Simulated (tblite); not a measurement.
# GFN1-xTB run of CH6OSi2 (SMILES CO[Si][SiH3])

What is the vertical ionisation energy of CH6OSi2 at GFN1-xTB? 

The results are computed with tblite 0.8.0.

**1. The structure to begin with**

The species is CH6OSi2 (10 atoms), meant as a triplet with charge 0. SMILES: `CO[Si][SiH3]`. The shape is that of a GFN2-xTB optimisation. This is one conformer, not always the lowest.

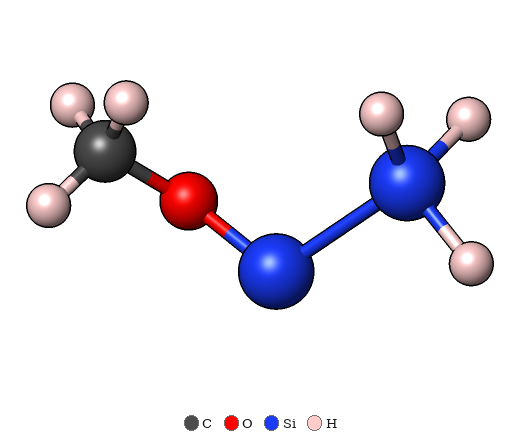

The structure, seen from a chosen angle (carbon dark grey, oxygen red, silicon blue, hydrogen pink).

**2. Energy and gradient at GFN1-xTB**

Contents of xtb_job.py:

```python
# GFN1-xTB energy and gradient
import json
import numpy as np
from tblite.interface import Calculator
from tblite.interface import symbols_to_numbers

geometry = """
C     -0.986430     1.720200    -0.578110
O     -0.885340     0.398590    -1.007540
Si    -0.909780    -1.034950    -0.196040
Si     1.109840    -1.676130     0.622910
H     -0.792470     2.372270    -1.431230
H     -1.990480     1.923950    -0.195010
H     -0.259120     1.935350     0.209080
H      0.783220    -2.956170     1.251960
H      1.702760    -0.783240     1.638260
H      2.227800    -1.899860    -0.314280
"""
lines = [l.split() for l in geometry.strip().splitlines()]
symbols = [l[0] for l in lines]
numbers = np.array(symbols_to_numbers(symbols))
positions = np.array([l[1:4] for l in lines], float) / 0.529177210903

xtb = Calculator("GFN1-xTB", numbers, positions, charge=0, uhf=2)
xtb.set("accuracy", 0.1)
xtb.add("spin-polarization", 1.0)
result = xtb.singlepoint()

print(f"Energy: {result.get('energy') * 627.5095:.8f} kcal/mol")
eps = np.atleast_2d(result.get("orbital-energies")) * 27.211386
occ = np.atleast_2d(result.get("orbital-occupations"))
filled = occ.sum(axis=0) if eps.shape[0] == 1 else occ[0]
homo = np.nonzero(filled > 0.5)[0].max()
print(f"HOMO {eps[0, homo]:.4f} eV")
if homo + 1 < eps.shape[1]:
    print(f"LUMO {eps[0, homo + 1]:.4f} eV, gap {eps[0, homo + 1] - eps[0, homo]:.4f} eV")
mu = result.get("dipole") * 2.541746
print(f"dipole: {np.linalg.norm(mu):.4f} D, components " + " ".join(f"{c:.4f}" for c in mu))
q = result.get("charges")
g = result.get("gradient")
print("atom     charge      dE/dx        dE/dy        dE/dz   (Eh/bohr)")
for i, s in enumerate(symbols):
    print(f"{s:<2}{i + 1:<3} {q[i]:9.4f} {g[i, 0]:12.7f} {g[i, 1]:12.7f} {g[i, 2]:12.7f}")
print(f"gradient norm {np.linalg.norm(g):.6f} Eh/bohr")
out = {k: np.asarray(result.get(k)).tolist() for k in ("energy", "gradient", "charges", "dipole", "orbital-energies", "orbital-occupations")}
out.update(symbols=symbols, positions=(positions * 0.529177210903).tolist())
json.dump(out, open("results.json", "w"))
```

The run is started by

```sh
$ python xtb_job.py
```

The program printed:

```text
------------------------------------------------------------
  cycle        total energy    energy error   density error
------------------------------------------------------------
      1     -13.60216739086  -1.3710521E+01   3.7379281E-01
      2     -13.69764030966  -9.5472919E-02   2.0934439E-01
      3     -13.69892099167  -1.2806820E-03   6.0251622E-02
      4     -13.69937717206  -4.5618039E-04   7.8111618E-03
      5     -13.69943060444  -5.3432385E-05   4.9336227E-03
      6     -13.69944913708  -1.8532641E-05   1.7522400E-03
      7     -13.69944986501  -7.2792180E-07   6.2669216E-04
      8     -13.69945001754  -1.5253537E-07   1.3147618E-04
      9     -13.69945000417   1.3368460E-08   1.1182359E-04
     10     -13.69945005859  -5.4418461E-08   2.6295335E-05
     11     -13.69945006169  -3.0985881E-09   5.0567326E-06
     12     -13.69945006169   1.7283952E-12   1.9935804E-06
------------------------------------------------------------

 total:                                   0.026 sec
Energy: -8596.53505848 kcal/mol
HOMO -8.3410 eV
LUMO -6.3315 eV, gap 2.0095 eV
dipole: 2.2015 D, components -1.2681 1.7252 0.5120
atom     charge      dE/dx        dE/dy        dE/dz   (Eh/bohr)
C 1      0.1835    0.0012600   -0.0209744    0.0042574
O 2     -0.4115    0.0031253    0.0182380   -0.0084543
Si3      0.2260    0.0013771    0.0070133    0.0082002
Si4      0.1535   -0.0046133    0.0000479   -0.0018232
H 5      0.0252   -0.0003484   -0.0046104    0.0013915
H 6      0.0210    0.0007842   -0.0018337   -0.0005435
H 7      0.0212   -0.0008317   -0.0012911   -0.0011155
H 8     -0.0736   -0.0028215   -0.0014178   -0.0000716
H 9     -0.0748    0.0001088    0.0041407    0.0013923
H 10    -0.0705    0.0019595    0.0006876   -0.0032333
gradient norm 0.033037 Eh/bohr
```

Run time: 0.35 s. Hardware: 1 thread of Intel Xeon at 2.50GHz (Skylake/Cascade Lake), shared host.

**3. The doublet cation**

Contents of molecule.xyz:

```xyz
10

C     -0.986430     1.720200    -0.578110
O     -0.885340     0.398590    -1.007540
Si    -0.909780    -1.034950    -0.196040
Si     1.109840    -1.676130     0.622910
H     -0.792470     2.372270    -1.431230
H     -1.990480     1.923950    -0.195010
H     -0.259120     1.935350     0.209080
H      0.783220    -2.956170     1.251960
H      1.702760    -0.783240     1.638260
H      2.227800    -1.899860    -0.314280
```

Contents of run.py:

```python
import json
import numpy as np
from ase.io import read
from tblite.ase import TBLite
from ase.units import Hartree
from ase.units import Debye

mol = read("molecule.xyz")
start = mol.get_positions()

mol.calc = TBLite(
    method="GFN1-xTB",
    charge=1,
    multiplicity=2,
    accuracy=0.1,
    spin_polarization=1.0,
    verbosity=0,
)
print(f"Energy: {mol.get_potential_energy() / Hartree:.6f} Eh")
print(f"Dipole: {np.linalg.norm(mol.get_dipole_moment()) / Debye:.4f} D")
for a, q in zip(mol, mol.get_charges()):
    print(f"{a.symbol}{a.index + 1} {q:+.4f}")
print("Forces (eV/angstrom):")
for a, F in zip(mol, mol.get_forces()):
    print(f"{a.symbol:<2} {F[0]:11.6f} {F[1]:11.6f} {F[2]:11.6f}")
json.dump(dict(energy=mol.get_potential_energy(), forces=mol.get_forces().tolist(), dipole=mol.get_dipole_moment().tolist(), charges=mol.get_charges().tolist(),
               symbols=mol.get_chemical_symbols(), start=start.tolist(), final=mol.positions.tolist()), open("results.json", "w"))
```

The run is started by

```sh
$ python run.py
```

The program printed:

```text
Energy: -13.295855 Eh
Dipole: 4.5514 D
C1 +0.1787
O2 -0.3556
Si3 +0.6642
Si4 +0.4108
H5 +0.0677
H6 +0.0575
H7 +0.0436
H8 -0.0248
H9 -0.0248
H10 -0.0173
Forces (eV/angstrom):
C    -0.116556    2.008793   -0.188788
O    -0.100150   -2.555989    1.348451
Si   -1.428740    0.910967   -1.769194
Si    2.029992   -0.410294    0.677554
H     0.013051    0.157387   -0.070809
H     0.013761    0.036147   -0.027046
H     0.018685    0.030700    0.000102
H    -0.047242   -0.128325    0.081812
H    -0.172277   -0.041506   -0.015797
H    -0.210524   -0.007881   -0.036285
```

Run time: 1.4 s. Hardware: 1 thread of Intel Xeon at 2.50GHz (Skylake/Cascade Lake), shared host.

**4. Results**

Level: GFN1-xTB.

```
                                          quantity         value
                     triplet CH6OSi2: total energy  -13.69945 Eh
                    triplet CH6OSi2: dipole moment        2.20 D
             triplet CH6OSi2: HOMO energy (α spin)      -8.34 eV
             triplet CH6OSi2: LUMO energy (α spin)      -6.33 eV
         triplet CH6OSi2: largest force on an atom    1.102 eV/Å
                      doublet cation: total energy  -13.29585 Eh
          doublet cation: largest force on an atom    2.892 eV/Å
vertical ionisation energy (to the doublet cation)     10.982 eV
```

In words: Removing an electron at fixed nuclei costs 10.98 eV (253 kcal/mol). The largest force (triplet CH6OSi2) is 1.10 eV/Å: the shape isn't a stationary point for this species at this level. xTB total energies overstate such differences by several eV unless an empirical shift is taken off; none is applied here. Mulliken charges (doublet cation) run from -0.36 on O2 to +0.66 on Si3.
